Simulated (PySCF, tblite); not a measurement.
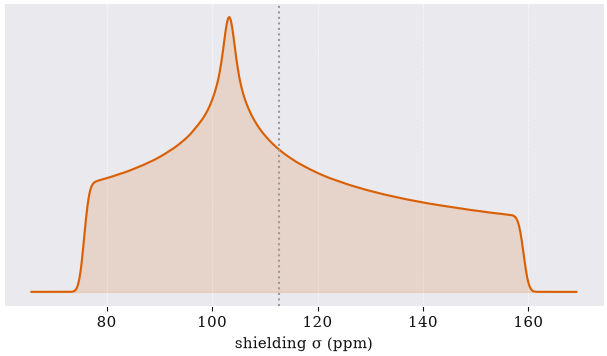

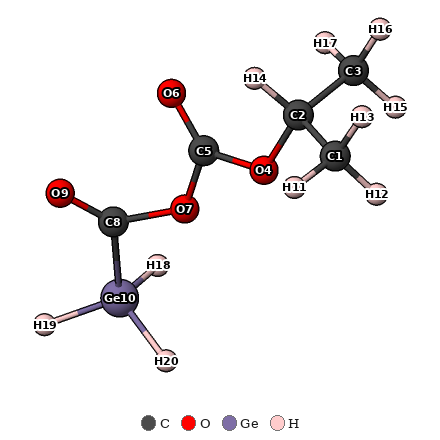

Static powder pattern (¹³C) from GIAO shielding tensors of C₅H₁₀GeO₄, SMILES CC(C)OC(=O)O[C](=O)[GeH3], singlet, PBE0/pcSseg-1 with PySCF, at a GFN2-xTB geometry (a minimum by its frequencies); absolute shielding, one fixed geometry of the isolated molecule without any motion, no dipolar terms. The dotted line is the isotropic value; skew is 3(σiso − σ22)/span.

Q: The pattern belongs to C2. Give the principal values, span and skew.

A: C2: σ11, σ22, σ33 = 76, 103, 159 ppm, isotropic 113, span 83 ppm, skew 0.34.

Caveats: the tight-binding geometry is rougher than a DFT one and adds to the error; relativity, spin-orbit coupling included, is left out, which matters for Ge nuclei and their neighbours; one conformer of a flexible molecule.

Wall-clock with 20 atoms in the input: PBE0/pcSseg-1 NMR shielding in PySCF, 1.9 min, on one thread of Arm Neoverse N1. Time covers all that its run computed. The hosts were shared with other jobs.
